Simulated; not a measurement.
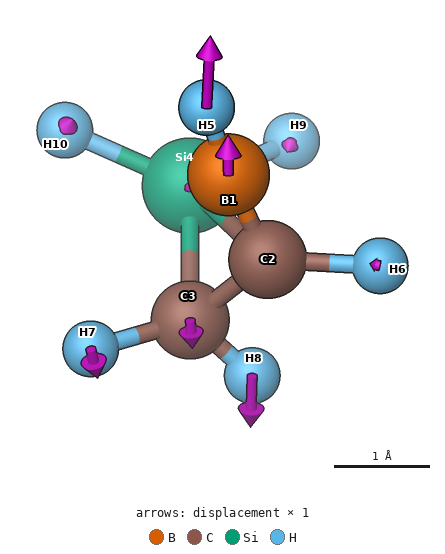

This is a relaxation of C2H6BSi (charge +1). The starting structure is drawn; purple arrows show the displacements, at their true length. The two geometries are superimposed by the best rigid fit.

The picture is a ball-and-stick view, seen from a free direction.



Method: RKS PBE-D4/def2-SVP. Set-up: force threshold 0.03 eV/Å; at most 250 steps.

Atoms of which element are displaced furthest, and by how much?

Hydrogen: up to 0.82 Å, against 0.45 Å for boron.

What did the optimiser do to the structure, and how much energy did it gain?

The energy falls by 14.263 eV in 11 geometry steps. The largest force component goes from 36 to 0.019 eV/Å. The largest move after the best rigid fit is that of H5, 0.82 Å. By element the largest moves are H 0.82 Å, B 0.45 Å, C 0.36 Å, Si 0.09 Å. Near-neighbour distances that change, for instance: B1–C3 1.899 → 2.683 Å, B1–C2 1.046 → 1.433 Å, B1–H5 0.842 → 1.195 Å, C2–C3 1.247 → 1.506 Å. Among the angles between lasting bonds that change: C2–C3–H8 90.5° → 115.1°, B1–C2–C3 111.5° → 131.8°, C2–C3–Si4 87.5° → 73.1°.

The run behind this (10 atoms in its input) took 32 s on 2 threads of Arm Neoverse N1. The command was `dft run in.yaml --threads 2 --pin off --events-out ev --progress --plain --max-ram 4352MiB`. The host was shared with other jobs. The program was a development build.
